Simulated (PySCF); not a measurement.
**InSb (triplet): density, localisation and related maps**

```json
{"atom": "In", "x (Å)": "0.0000", "y (Å)": "0.0000", "z (Å)": "-1.5120"}
{"atom": "Sb", "x (Å)": "0.0000", "y (Å)": "0.0000", "z (Å)": "1.4370"}
```

Core potentials replace the inner electrons of In and Sb.

Level of theory: PBE0/def2-TZVPPD, non-relativistic Hamiltonian with scalar-relativistic core potentials where named, at a bond length of 2.949 Å in PySCF.

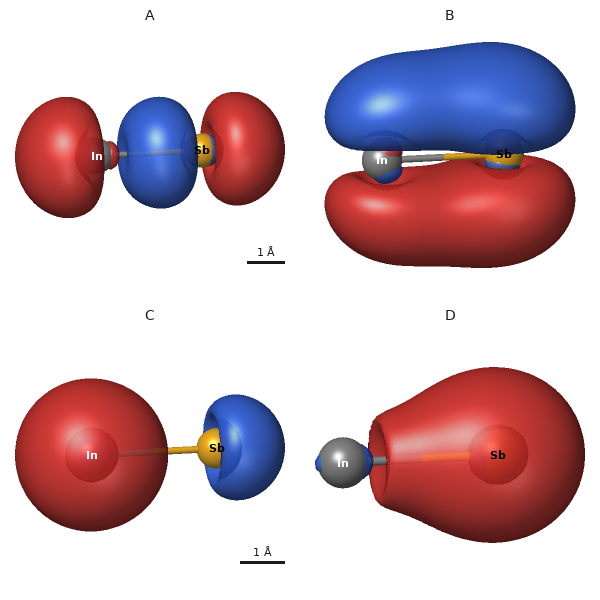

Figure 1. Four frontier β-spin orbitals, each drawn at the value that holds 80 % of its norm (red and blue are the two phases), in no order; of a degenerate pair one member is drawn.

### Label each orbital by symmetry, say whether it is occupied, and order them by energy.

Orbital D: σ, occupied in this spin, −12.92 eV; mainly on Sb (90 %).
Orbital C: σ, occupied in this spin, −9.22 eV; mainly on In (80 %).
Orbital A: σ, occupied in this spin, −4.97 eV; shared between the atoms (In 45 %, Sb 55 %).
Orbital B: π, empty in this spin, −2.97 eV; bonding, with no node between the atoms.

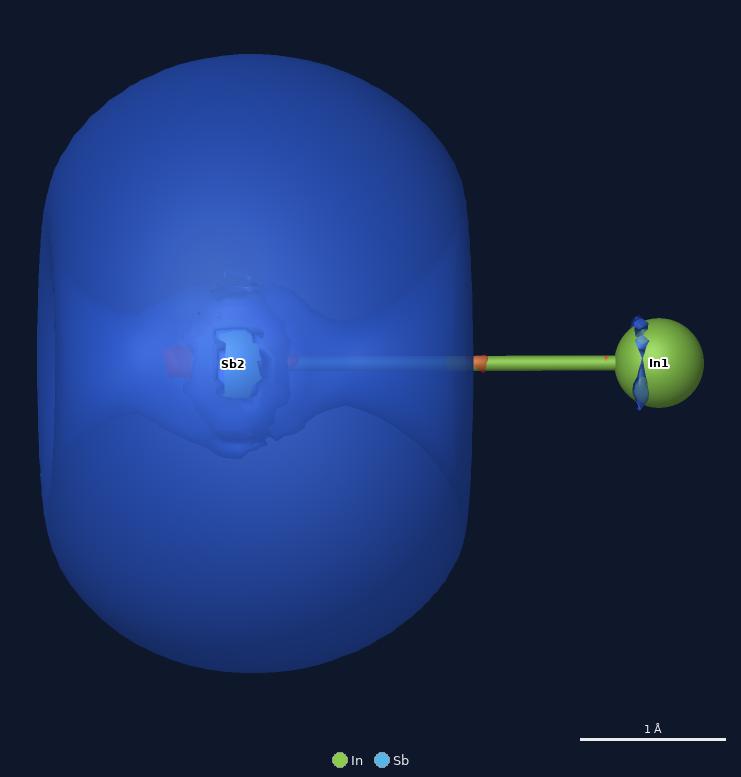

Figure 2. Isosurfaces of the spin density (α minus β) at +0.015 (blue) and −0.015 e/Å³ (red), seen from one side.

### Describe the spin distribution.

The unpaired spin (2 electrons) lies mostly on Sb2 (about 1.8) and In1 (about 0.2), in electrons by Hirshfeld's partition.

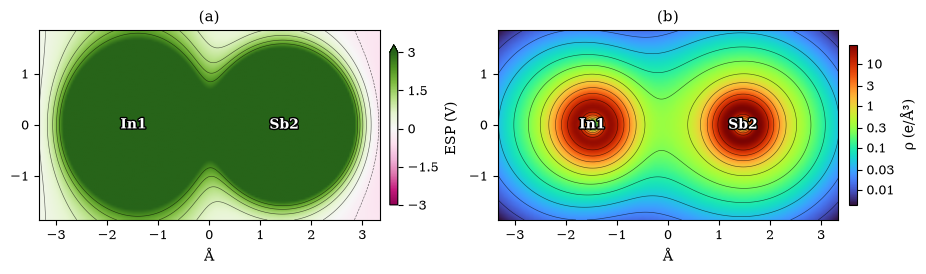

Figure 3. (a) electrostatic potential; (b) electron density on a plane that holds the molecular axis.

### Interpret the plot.

- The section cuts through In and Sb sites.
- In–Sb (2.95 Å): ρ is about 0.32 e/Å³ halfway.
- Outside the dense part of the molecule the potential is most negative (−0.5 V) near In1.
